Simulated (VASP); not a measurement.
## Geometry relaxation, with input and output: Si5H12O2 (part 1 of 4)

Si5H12O2 (19 atoms in the cell), computed with Kohn-Sham DFT of a periodic cell, PBE, VASP PAW PBE potentials, recommended (VASP 6.6.1).

The run did not end well.

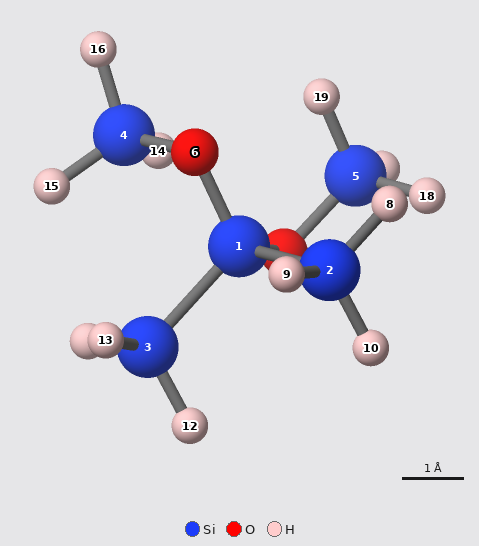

Fig. 1: The input geometry (ball-and-stick view of the molecule without its box, seen at a tilt; atoms are numbered from 1 in the order of the input). Bond lengths as drawn: H–Si 1.47 Å, O–Si 1.73 Å and Si–Si 2.24 Å.

## INCAR
```
SYSTEM = Si5H12O2
ALGO     = Normal         ! electronic algorithm
EDIFF    = 1E-6           ! SCF threshold, eV
EDIFFG   = -0.02          ! ionic threshold
ENCUT    = 520            ! plane-wave cutoff, eV
GGA      = PE             ! functional
IBRION   = 2              ! ionic algorithm
ISIF     = 2              ! what is computed and relaxed
ISMEAR   = 0              ! smearing method
LASPH    = .TRUE.         ! aspherical terms in the spheres
LCHARG   = .FALSE.        ! write CHGCAR
LREAL    = Auto         
LWAVE    = .FALSE.        ! write WAVECAR
NELM     = 100            ! most SCF steps
NSW      = 100            ! ionic steps
PREC     = Accurate       ! precision mode
SIGMA    = 0.02           ! smearing width, eV
```

## KPOINTS
```
k-points
0
G
  1 1 1
  0 0 0
```

## POSCAR
```
Si5H12O2
1.0
   15.0000000000      0.0000000000      0.0000000000
    0.0000000000     15.0000000000      0.0000000000
    0.0000000000      0.0000000000     15.0000000000
Si O H
5 2 12
Direct
    0.4930567400      0.5236670200      0.4994941100
    0.3877045300      0.5895004800      0.5825697300
    0.5471251400      0.6326389500      0.4126816000
    0.6560761400      0.4329454700      0.5053401200
    0.4049238200      0.3591302600      0.4991047800
    0.5742804300      0.4816889900      0.5698345400
    0.4481826000      0.4417441900      0.4318022900
    0.3518336300      0.5254037700      0.6474596100
    0.4272324000      0.6654103900      0.6303356600
    0.3157595000      0.6213487700      0.5241322300
    0.6126764300      0.5955688900      0.3499548500
    0.4734180100      0.6732323600      0.3624244000
    0.5897980100      0.7005665900      0.4689860400
    0.6176339700      0.3718074900      0.4389399800
    0.7095932100      0.5019773900      0.4608561300
    0.7154965300      0.3810916500      0.5635129200
    0.3835907100      0.2811579400      0.4437072300
    0.3220931600      0.3900174500      0.5414528100
    0.4695250300      0.3311019500      0.5674109800
```

Hardware: 1 thread of Intel Xeon @ 2.50GHz (Skylake/Cascade Lake), 144 GiB of memory available, shared host.

Run as:
```bash
cat potpaw_PBE.64/Si/POTCAR potpaw_PBE.64/O/POTCAR potpaw_PBE.64/H/POTCAR > POTCAR
mpirun -np 1 vasp_gam > vasp.out
```

## OSZICAR
```
N       E                     dE             d eps       ncg     rms          rms(c)
DAV:   1     0.368780820841E+03    0.36878E+03   -0.11152E+04    72   0.826E+02
DAV:   2     0.622500921631E+02   -0.30653E+03   -0.28877E+03   104   0.149E+02
DAV:   3    -0.740179820933E+02   -0.13627E+03   -0.13546E+03    88   0.104E+02
DAV:   4    -0.905317591872E+02   -0.16514E+02   -0.16453E+02    80   0.488E+01
DAV:   5    -0.909659872621E+02   -0.43423E+00   -0.43310E+00    96   0.825E+00    0.186E+01
DAV:   6    -0.854463863592E+02    0.55196E+01   -0.13577E+01    88   0.217E+01    0.103E+01
DAV:   7    -0.842847803564E+02    0.11616E+01   -0.20210E+00    80   0.723E+00    0.411E+00
DAV:   8    -0.839126287445E+02    0.37215E+00   -0.98171E-01    88   0.506E+00    0.975E-01
DAV:   9    -0.838564305963E+02    0.56198E-01   -0.10139E-01    96   0.213E+00    0.443E-01
DAV:  10    -0.838371710989E+02    0.19259E-01   -0.69956E-02    88   0.131E+00    0.418E-01
DAV:  11    -0.838319386232E+02    0.52325E-02   -0.21996E-02    88   0.855E-01    0.143E-01
DAV:  12    -0.838327704817E+02   -0.83186E-03   -0.46252E-03    88   0.306E-01    0.122E-01
DAV:  13    -0.838351175154E+02   -0.23470E-02   -0.32531E-03    80   0.208E-01    0.736E-02
DAV:  14    -0.838401783759E+02   -0.50609E-02   -0.15358E-03    88   0.188E-01    0.476E-02
DAV:  15    -0.838474009474E+02   -0.72226E-02   -0.70782E-04    88   0.103E-01    0.287E-02
DAV:  16    -0.838505662479E+02   -0.31653E-02   -0.32677E-04    88   0.727E-02    0.120E-02
DAV:  17    -0.838528175033E+02   -0.22513E-02   -0.29700E-04    88   0.572E-02    0.131E-02
DAV:  18    -0.838530907341E+02   -0.27323E-03   -0.12099E-05    88   0.196E-02    0.663E-03
DAV:  19    -0.838533962427E+02   -0.30551E-03   -0.24969E-05    80   0.203E-02    0.335E-03
DAV:  20    -0.838534788141E+02   -0.82571E-04   -0.18891E-06    72   0.947E-03    0.220E-03
DAV:  21    -0.838535766066E+02   -0.97792E-04   -0.31736E-06    64   0.641E-03    0.253E-03
DAV:  22    -0.838535977377E+02   -0.21131E-04   -0.56816E-07    72   0.585E-03    0.123E-03
DAV:  23    -0.838536160052E+02   -0.18268E-04   -0.11568E-06    64   0.534E-03    0.152E-03
DAV:  24    -0.838536198008E+02   -0.37956E-05   -0.19430E-07    72   0.276E-03    0.103E-03
DAV:  25    -0.838536231777E+02   -0.33769E-05   -0.20387E-07    72   0.230E-03    0.357E-04
DAV:  26    -0.838536249262E+02   -0.17485E-05   -0.49260E-08    72   0.102E-03    0.249E-04
DAV:  27    -0.838536259038E+02   -0.97759E-06   -0.22732E-08    72   0.836E-04
   1 F= -.83853626E+02 E0= -.83853626E+02  d E =-.838536E+02
       N       E                     dE             d eps       ncg     rms          rms(c)
DAV:   1    -0.836780088736E+02    0.17562E+00   -0.98855E+01    64   0.587E+01    0.426E+00
DAV:   2    -0.840834807811E+02   -0.40547E+00   -0.43399E+00    88   0.104E+01    0.190E+00
DAV:   3    -0.840265365521E+02    0.56944E-01   -0.14849E-01    96   0.257E+00    0.889E-01
DAV:   4    -0.840173235265E+02    0.92130E-02   -0.57410E-02    80   0.139E+00    0.372E-01
DAV:   5    -0.840160366644E+02    0.12869E-02   -0.10847E-02    88   0.691E-01    0.209E-01
DAV:   6    -0.840159799047E+02    0.56760E-04   -0.30477E-03    96   0.344E-01    0.617E-02
DAV:   7    -0.840162018861E+02   -0.22198E-03   -0.34011E-04    80   0.109E-01    0.425E-02
DAV:   8    -0.840167205830E+02   -0.51870E-03   -0.34009E-04    80   0.113E-01    0.170E-02
DAV:   9    -0.840169576389E+02   -0.23706E-03   -0.86717E-05    88   0.466E-02    0.184E-02
DAV:  10    -0.840175099521E+02   -0.55231E-03   -0.71652E-05    88   0.370E-02    0.640E-03
DAV:  11    -0.840177880521E+02   -0.27810E-03   -0.28956E-05    88   0.230E-02    0.925E-03
DAV:  12    -0.840180338951E+02   -0.24584E-03   -0.23475E-05    88   0.209E-02    0.339E-03
DAV:  13    -0.840180916537E+02   -0.57759E-04   -0.36656E-06    96   0.841E-03    0.285E-03
DAV:  14    -0.840181572394E+02   -0.65586E-04   -0.25959E-06    72   0.586E-03    0.133E-03
DAV:  15    -0.840181774779E+02   -0.20239E-04   -0.10785E-06    72   0.324E-03    0.113E-03
DAV:  16    -0.840181908079E+02   -0.13330E-04   -0.45255E-07    64   0.239E-03    0.565E-04
DAV:  17    -0.840181937289E+02   -0.29210E-05   -0.15338E-07    72   0.193E-03    0.858E-04
DAV:  18    -0.840181954525E+02   -0.17236E-05   -0.33790E-08    72   0.121E-03    0.404E-04
DAV:  19    -0.840181963717E+02   -0.91924E-06   -0.45340E-08    72   0.115E-03
   2 F= -.84018196E+02 E0= -.84018196E+02  d E =-.164570E+00
       N       E                     dE             d eps       ncg     rms          rms(c)
DAV:   1    -0.840644530172E+02   -0.46258E-01   -0.12811E+01    64   0.209E+01    0.130E+00
DAV:   2    -0.841042623284E+02   -0.39809E-01   -0.46473E-01    88   0.356E+00    0.602E-01
DAV:   3    -0.841000685816E+02    0.41937E-02   -0.13961E-02    96   0.731E-01    0.322E-01
DAV:   4    -0.840988413787E+02    0.12272E-02   -0.35061E-03    88   0.389E-01    0.101E-01
DAV:   5    -0.840988981611E+02   -0.56782E-04   -0.15584E-03    88   0.204E-01    0.532E-02
DAV:   6    -0.840989415118E+02   -0.43351E-04   -0.14692E-04    88   0.695E-02    0.340E-02
DAV:   7    -0.840990312876E+02   -0.89776E-04   -0.49278E-05    88   0.384E-02    0.156E-02
DAV:   8    -0.840991337786E+02   -0.10249E-03   -0.28657E-05    88   0.332E-02    0.758E-03
DAV:   9    -0.840992494587E+02   -0.11568E-03   -0.18792E-05    88   0.211E-02    0.490E-03
DAV:  10    -0.840993637561E+02   -0.11430E-03   -0.92273E-06    88   0.111E-02    0.287E-03
DAV:  11    -0.840994347559E+02   -0.71000E-04   -0.54123E-06    80   0.821E-03    0.199E-03
DAV:  12    -0.840994825780E+02   -0.47822E-04   -0.36683E-06    80   0.678E-03    0.956E-04
DAV:  13    -0.840994989798E+02   -0.16402E-04   -0.63964E-07    80   0.336E-03    0.113E-03
DAV:  14    -0.840995090519E+02   -0.10072E-04   -0.38621E-07    72   0.254E-03    0.494E-04
DAV:  15    -0.840995118133E+02   -0.27613E-05   -0.86323E-08    72   0.143E-03    0.237E-04
DAV:  16    -0.840995142023E+02   -0.23890E-05   -0.54433E-08    72   0.112E-03    0.224E-04
DAV:  17    -0.840995147777E+02   -0.57543E-06    0.15552E-09    72   0.601E-04
   3 F= -.84099515E+02 E0= -.84099515E+02  d E =-.245889E+00
       N       E                     dE             d eps       ncg     rms          rms(c)
DAV:   1    -0.842144809005E+02   -0.11497E+00   -0.16316E+01    64   0.245E+01    0.100E+00
DAV:   2    -0.842412907495E+02   -0.26810E-01   -0.41772E-01    88   0.352E+00    0.522E-01
DAV:   3    -0.842392297965E+02    0.20610E-02   -0.11562E-02    96   0.605E-01    0.361E-01
DAV:   4    -0.842383682903E+02    0.86151E-03   -0.71162E-03    80   0.516E-01    0.142E-01
DAV:   5    -0.842383890011E+02   -0.20711E-04   -0.15515E-03    96   0.237E-01    0.785E-02
DAV:   6    -0.842383627124E+02    0.26289E-04   -0.97400E-04    80   0.178E-01    0.345E-02
DAV:   7    -0.842383828422E+02   -0.20130E-04   -0.10497E-04    88   0.611E-02    0.166E-02
DAV:   8    -0.842384079945E+02   -0.25152E-04   -0.12756E-05    88   0.183E-02    0.559E-03
DAV:   9    -0.842384305532E+02   -0.22559E-04   -0.16476E-06    72   0.672E-03    0.294E-03
DAV:  10    -0.842384746812E+02   -0.44128E-04   -0.59725E-06    80   0.108E-02    0.344E-03
DAV:  11    -0.842384956991E+02   -0.21018E-04   -0.89326E-07    72   0.629E-03    0.144E-03
DAV:  12    -0.842385169292E+02   -0.21230E-04   -0.21964E-06    80   0.673E-03    0.167E-03
DAV:  13    -0.842385244934E+02   -0.75642E-05   -0.23243E-07    72   0.321E-03    0.754E-04
DAV:  14    -0.842385287595E+02   -0.42661E-05   -0.20869E-07    72   0.212E-03    0.327E-04
DAV:  15    -0.842385314027E+02   -0.26432E-05   -0.27607E-08    72   0.112E-03    0.178E-04
DAV:  16    -0.842385333700E+02   -0.19673E-05   -0.18073E-08    72   0.598E-04    0.125E-04
DAV:  17    -0.842385343489E+02   -0.97888E-06   -0.14244E-08    72   0.833E-04
   4 F= -.84238534E+02 E0= -.84238534E+02  d E =-.139020E+00
       N       E                     dE             d eps       ncg     rms          rms(c)
DAV:   1    -0.842601258835E+02   -0.21593E-01   -0.15800E+01    64   0.241E+01    0.963E-01
DAV:   2    -0.842866802683E+02   -0.26554E-01   -0.40947E-01    88   0.346E+00    0.511E-01
DAV:   3    -0.842846881355E+02    0.19921E-02   -0.11169E-02    96   0.596E-01    0.358E-01
DAV:   4    -0.842837978419E+02    0.89029E-03   -0.73052E-03    80   0.522E-01    0.142E-01
DAV:   5    -0.842838205048E+02   -0.22663E-04   -0.16199E-03    96   0.239E-01    0.810E-02
DAV:   6    -0.842837844555E+02    0.36049E-04   -0.10223E-03    80   0.183E-01    0.346E-02
DAV:   7    -0.842838043912E+02   -0.19936E-04   -0.11235E-04    88   0.621E-02    0.175E-02
DAV:   8    -0.842838299083E+02   -0.25517E-04   -0.12720E-05    88   0.187E-02    0.600E-03
DAV:   9    -0.842838525991E+02   -0.22691E-04   -0.21764E-06    72   0.811E-03    0.299E-03
DAV:  10    -0.842838951554E+02   -0.42556E-04   -0.63155E-06    88   0.115E-02    0.364E-03
DAV:  11    -0.842839165837E+02   -0.21428E-04   -0.10489E-06    72   0.694E-03    0.154E-03
DAV:  12    -0.842839386049E+02   -0.22021E-04   -0.24647E-06    80   0.725E-03    0.183E-03
DAV:  13    -0.842839464857E+02   -0.78808E-05   -0.27399E-07    72   0.350E-03    0.816E-04
DAV:  14    -0.842839509673E+02   -0.44817E-05   -0.23187E-07    72   0.222E-03    0.350E-04
DAV:  15    -0.842839538214E+02   -0.28541E-05   -0.34818E-08    72   0.122E-03    0.214E-04
DAV:  16    -0.842839558591E+02   -0.20377E-05   -0.19397E-08    72   0.656E-04    0.130E-04
DAV:  17    -0.842839569515E+02   -0.10924E-05   -0.21876E-08    72   0.913E-04    0.253E-04
DAV:  18    -0.842839572775E+02   -0.32600E-06    0.89885E-09    56   0.456E-04
   5 F= -.84283957E+02 E0= -.84283957E+02  d E =-.184442E+00
       N       E                     dE             d eps       ncg     rms          rms(c)
DAV:   1    -0.843061500745E+02   -0.22193E-01   -0.87086E+00    64   0.175E+01    0.111E+00
DAV:   2    -0.843307731225E+02   -0.24623E-01   -0.29335E-01    80   0.278E+00    0.425E-01
DAV:   3    -0.843283288473E+02    0.24443E-02   -0.52589E-03    88   0.442E-01    0.273E-01
DAV:   4    -0.843271215218E+02    0.12073E-02   -0.58402E-03    88   0.487E-01    0.701E-02
DAV:   5    -0.843271833473E+02   -0.61825E-04   -0.16157E-03    88   0.215E-01    0.650E-02
DAV:   6    -0.843271454532E+02    0.37894E-04   -0.40208E-04    88   0.121E-01    0.309E-02
DAV:   7    -0.843271798749E+02   -0.34422E-04   -0.90470E-05    88   0.587E-02    0.149E-02
DAV:   8    -0.843272226655E+02   -0.42791E-04   -0.29537E-05    88   0.316E-02    0.791E-03
DAV:   9    -0.843273039061E+02   -0.81241E-04   -0.10484E-05    88   0.181E-02    0.393E-03
DAV:  10    -0.843274454153E+02   -0.14151E-03   -0.20307E-05    88   0.235E-02    0.428E-03
DAV:  11    -0.843275092628E+02   -0.63848E-04   -0.78265E-06    88   0.121E-02    0.286E-03
DAV:  12    -0.843275536952E+02   -0.44432E-04   -0.26563E-06    72   0.697E-03    0.136E-03
DAV:  13    -0.843275877164E+02   -0.34021E-04   -0.18583E-06    72   0.438E-03    0.876E-04
DAV:  14    -0.843276041117E+02   -0.16395E-04   -0.63316E-07    72   0.241E-03    0.467E-04
DAV:  15    -0.843276146660E+02   -0.10554E-04   -0.54720E-07    72   0.243E-03    0.301E-04
DAV:  16    -0.843276165914E+02   -0.19254E-05   -0.53639E-08    80   0.948E-04    0.296E-04
DAV:  17    -0.843276177053E+02   -0.11139E-05   -0.19711E-08    64   0.140E-03    0.239E-04
DAV:  18    -0.843276194065E+02   -0.17013E-05   -0.42694E-08    72   0.857E-04    0.240E-04
DAV:  19    -0.843276197988E+02   -0.39226E-06   -0.56382E-11    72   0.623E-04
   6 F= -.84327620E+02 E0= -.84327620E+02  d E =-.436625E-01
       N       E                     dE             d eps       ncg     rms          rms(c)
DAV:   1    -0.843276212091E+02   -0.18026E-05   -0.32139E-04    80   0.106E-01    0.676E-03
DAV:   2    -0.843276220588E+02   -0.84966E-06   -0.10958E-05    80   0.170E-02    0.261E-03
DAV:   3    -0.843276220707E+02   -0.11923E-07   -0.14821E-07    56   0.275E-03
   7 F= -.84327622E+02 E0= -.84327622E+02  d E =-.436648E-01
       N       E                     dE             d eps       ncg     rms          rms(c)
DAV:   1    -0.843633221237E+02   -0.35700E-01   -0.27606E+00    64   0.950E+00    0.550E-01
DAV:   2    -0.843687962118E+02   -0.54741E-02   -0.79731E-02    88   0.148E+00    0.311E-01
DAV:   3    -0.843677533851E+02    0.10428E-02   -0.18764E-03    88   0.287E-01    0.190E-01
DAV:   4    -0.843675513116E+02    0.20207E-03   -0.29580E-03    88   0.319E-01    0.628E-02
DAV:   5    -0.843674773320E+02    0.73980E-04   -0.60000E-04    80   0.156E-01    0.350E-02
DAV:   6    -0.843674735060E+02    0.38260E-05   -0.22925E-04    96   0.759E-02    0.219E-02
DAV:   7    -0.843674681930E+02    0.53130E-05   -0.22536E-05    88   0.304E-02    0.138E-02
DAV:   8    -0.843674743184E+02   -0.61254E-05   -0.16560E-05    88   0.216E-02    0.534E-03
DAV:   9    -0.843674968730E+02   -0.22555E-04   -0.22730E-06    72   0.947E-03    0.436E-03
DAV:  10    -0.843675325975E+02   -0.35725E-04   -0.51576E-06    88   0.132E-02    0.269E-03
DAV:  11    -0.843675652122E+02   -0.32615E-04   -0.42589E-06    88   0.101E-02    0.390E-03
DAV:  12    -0.843675827536E+02   -0.17541E-04   -0.10259E-06    72   0.616E-03    0.176E-03
DAV:  13    -0.843675889473E+02   -0.61937E-05   -0.73812E-07    72   0.450E-03    0.608E-04
DAV:  14    -0.843675946054E+02   -0.56580E-05   -0.11365E-07    72   0.157E-03    0.367E-04
DAV:  15    -0.843676028430E+02   -0.82376E-05   -0.35736E-07    72   0.168E-03    0.354E-04
DAV:  16    -0.843676038767E+02   -0.10337E-05   -0.11342E-08    72   0.710E-04    0.261E-04
DAV:  17    -0.843676051202E+02   -0.12435E-05   -0.15700E-08    72   0.824E-04    0.182E-04
DAV:  18    -0.843676052074E+02   -0.87271E-07    0.10623E-08    56   0.371E-04
   8 F= -.84367605E+02 E0= -.84367605E+02  d E =-.399831E-01
       N       E                     dE             d eps       ncg     rms          rms(c)
DAV:   1    -0.843763464477E+02   -0.87413E-02   -0.24000E+00    64   0.885E+00    0.511E-01
DAV:   2    -0.843810871857E+02   -0.47407E-02   -0.69286E-02    88   0.138E+00    0.288E-01
DAV:   3    -0.843801902641E+02    0.89692E-03   -0.16460E-03    88   0.267E-01    0.177E-01
DAV:   4    -0.843800140049E+02    0.17626E-03   -0.25756E-03    88   0.297E-01    0.586E-02
DAV:   5    -0.843799512518E+02    0.62753E-04   -0.52953E-04    88   0.144E-01    0.323E-02
DAV:   6    -0.843799454502E+02    0.58015E-05   -0.17157E-04    96   0.672E-02    0.197E-02
DAV:   7    -0.843799405129E+02    0.49374E-05   -0.16068E-05    80   0.252E-02    0.125E-02
DAV:   8    -0.843799456700E+02   -0.51572E-05   -0.14132E-05    88   0.198E-02    0.472E-03
DAV:   9    -0.843799682331E+02   -0.22563E-04   -0.21123E-06    72   0.924E-03    0.363E-03
DAV:  10    -0.843799991520E+02   -0.30919E-04   -0.45528E-06    88   0.122E-02    0.258E-03
DAV:  11    -0.843800267907E+02   -0.27639E-04   -0.25569E-06    80   0.754E-03    0.278E-03
DAV:  12    -0.843800419990E+02   -0.15208E-04   -0.71215E-07    72   0.466E-03    0.138E-03
DAV:  13    -0.843800475534E+02   -0.55544E-05   -0.47202E-07    72   0.356E-03    0.547E-04
```

The PBE relaxation behind this (19 atoms in its input) was stopped at its time limit after 61 min of wall time on one MPI rank of Intel Xeon Platinum 8259CL (Skylake/Cascade Lake). The machine was shared, so the time is rough.
